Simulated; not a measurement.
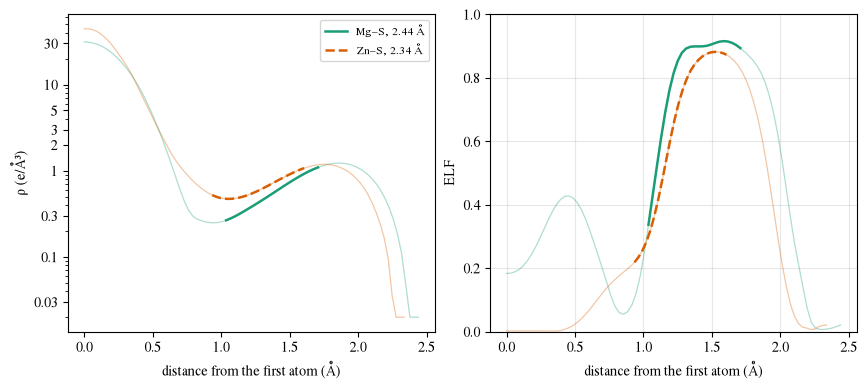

Mg3ZnS4. Valence electron density and electron localisation function along straight lines between neighbouring atoms. Thin, pale parts lie inside the atomic spheres.

Space group I-42m (the run itself found P1); a cell that goes back to a database of computed crystals (as listed there, or changed since), not necessarily the ambient phase; started from the Li3SbS4-121 prototype, which need not be the ambient phase; changed on purpose from its base cell (shaken).

These are results of DFT, PBEsol, plane waves, PAW, not measurements.

The density is the valence pseudo-density of a PAW calculation; it isn't the true density close to the nuclei.

Q: Compare the contacts.

A: Mg–S (2.44 Å): ρ is about 0.38 e/Å³ halfway; the ELF peaks at about 0.90 in the valence shell of S, 0.9 Å from its nucleus, and falls to about 0.05 next to Mg; a largely ionic contact.
Zn–S (2.34 Å): ρ is about 0.51 e/Å³ halfway; the ELF peaks at about 0.90 in the valence shell of S, 0.8 Å from its nucleus, and is about 0.55 at the midpoint.

Run time: the PBEsol relaxation behind this (8 atoms in its input) needed 37 s on 4 threads of Arm Neoverse V1, with a peak memory of 0.62 GiB. Command: `dft run input.yaml --threads 4 --pin off --max-ram 4608MiB --backend cpu --events-out ev --progress --plain --runs-dir out`. The host was shared, so the time is rough. The program was a development build.
